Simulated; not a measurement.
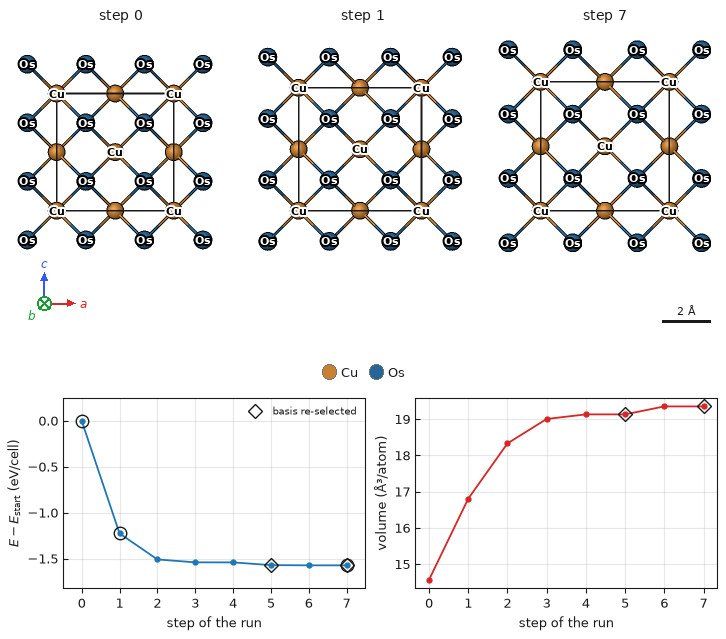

Frames of a relaxation of a crystal of CuOs (built on the zinc blende_216 type) (coarse preliminary run), marked on the history of the run. The picture is a ball-and-stick view of the conventional cell (4 times the calculation's cell), seen along the b axis. Lengths and directions refer to the drawn axes.

Case: zinc blende type (F-43m, No. 216).

The calculation used an electronic-structure code, DFT PBE, scalar-relativistic, plane waves, PAW.

Input
```yaml
crystal:
  lattice:
    - [0.0, 2.4425310639, 2.4425310639]
    - [2.4425310639, 0.0, 2.4425310639]
    - [2.4425310639, 2.4425310639, 0.0]
  atoms:
    - { symbol: Cu, position: [0.0, 0.0, 0.0] }
    - { symbol: Os, position: [0.75, 0.75, 0.75] }
basis:
  ecutwfc: 420
kpoints:
  mp_grid: { grid: [6, 6, 6] }
hamiltonian:
  xc: pbe
scf:
  occupations: { method: gaussian, width: 0.1 }
  lower_state_search: "off"
output:
  forces: true
  stress: true
  eigenvalues: true
relax:
  adjacent_minimum: "off"
  f_tol: 0.04
  max_steps: 70
  cell: { stress_tol: 0.4 }
```

Command:
```bash
dft run input.yaml --threads 1 --pin off --max-ram 2560MiB --backend cpu --events-out ev --progress --plain --runs-dir out
```

**What happens along the run?**

No atom moves by more than 0.005 Å relative to the cell. The drawn cell changes as follows: a = b = c 4.885 → 5.370 Å (+9.9 %); the volume changes by +32.8 %. Some distances before and after: Cu1–Os2 2.115 → 2.325 Å. The space group stays F-43m (No. 216). Over 5 accepted moves (7 points after the start) the energy falls by 1.572 eV per cell of the calculation. All forces vanish by symmetry, so only the cell relaxes. Pressure: 68.79 GPa at the start and 0.29 GPa at the end. At 2 points the geometry stayed and the basis and grid were re-selected for the new cell (energy shift of 29.5 meV per cell of the calculation at most each time). The run took 11 s on 1 thread of Intel(R) Xeon(R) 6975P-C (Granite Rapids) (shared host), peak memory 0.35 GiB. Energy changes below include the shifts from bases selected anew. From step 0 to 1: volume +15.3 %, energy −1.225 eV per cell of the calculation. From step 1 to 7: volume +15.1 %, energy −0.347 eV per cell of the calculation.

```json
{"step": "0", "E − E(0), meV/atom": "0.00", "pressure, GPa": "68.79", "volume, Å³/atom": "14.572", "note": ""}
{"step": "1", "E − E(0), meV/atom": "-612.56", "pressure, GPa": "24.21", "volume, Å³/atom": "16.809", "note": ""}
{"step": "2", "E − E(0), meV/atom": "-753.79", "pressure, GPa": "6.81", "volume, Å³/atom": "18.333", "note": ""}
{"step": "3", "E − E(0), meV/atom": "-769.60", "pressure, GPa": "0.99", "volume, Å³/atom": "19.006", "note": ""}
{"step": "4", "E − E(0), meV/atom": "-769.93", "pressure, GPa": "-0.01", "volume, Å³/atom": "19.133", "note": ""}
{"step": "5", "E − E(0), meV/atom": "-784.66", "pressure, GPa": "1.71", "volume, Å³/atom": "19.133", "note": "same geometry, new basis"}
{"step": "6", "E − E(0), meV/atom": "-785.95", "pressure, GPa": "0.30", "volume, Å³/atom": "19.352", "note": ""}
{"step": "7", "E − E(0), meV/atom": "-786.01", "pressure, GPa": "0.29", "volume, Å³/atom": "19.352", "note": "same geometry, new basis"}
```
